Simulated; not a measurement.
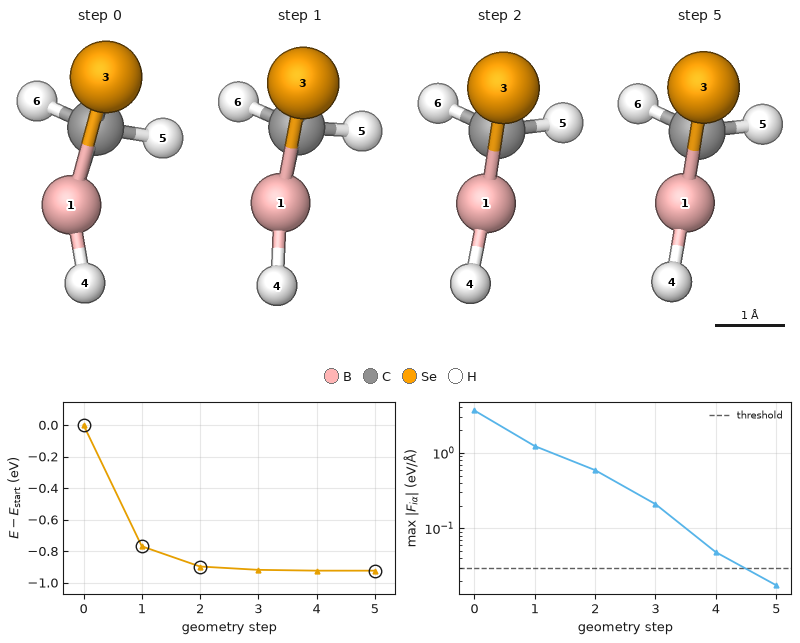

Frames of a relaxation of CH3BSe (coarse preliminary run), marked on the history of the run. Style: ball-and-stick. Shown from a free direction.

The start comes from a force field.

All numbers below come from an electronic-structure code, RKS PBE-D4/def2-SVP.

Input
```yaml
crystal:
  periodic: [false, false, false]
  atoms:
    - {symbol: B, position_ang: [-0.697700, -0.663900, -0.179400]}
    - {symbol: C, position_ang: [0.308100, 0.471300, 0.193400]}
    - {symbol: Se, position_ang: [1.141400, -1.100900, 0.587300]}
    - {symbol: H, position_ang: [-1.467200, -0.860900, -1.030600]}
    - {symbol: H, position_ang: [0.732800, 1.003300, -0.699500]}
    - {symbol: H, position_ang: [0.024700, 1.087100, 1.082700]}
basis:
  gaussian: {orbitals: def2-SVP}
hamiltonian: {xc: pbe, dispersion: d4}
relax: {f_tol: 0.03, max_steps: 200}
```

Launched with:
```bash
dft run in.yaml --threads 2 --pin off --events-out ev --progress --plain --max-ram 4352MiB
```

Q: Describe the path.

A: The energy falls by 0.923 eV in 5 geometry steps. The largest force component goes from 3.6 to 0.018 eV/Å. H4 moves most after the best rigid fit: 0.27 Å. Largest moves by element: H 0.27 Å, Se 0.23 Å, B 0.20 Å, C 0.14 Å. Near-neighbour distances that change, for instance: C2–Se3 1.822 → 2.048 Å, B1–Se3 2.040 → 1.895 Å, B1–H4 1.164 → 1.204 Å, B1–C2 1.562 → 1.539 Å. Bond angles that change, for instance: C2–B1–Se3 59.0° → 72.4°, B1–C2–Se3 73.7° → 61.9°, C2–B1–H4 136.3° → 147.2°. Among other motions, torsion angles change about B1–Se3 by about 50°. From step 0 to 1: H4 moves most (0.17 Å), energy −0.769 eV. From step 1 to 2: H atoms move most (0.13 Å), energy −0.128 eV. From step 2 to 5: H4 moves most (0.04 Å), energy −0.026 eV.

The run behind this (6 atoms in its input) took 5.5 s on 2 threads of AMD EPYC 7B13. The host was shared with other jobs. The program was a development build.
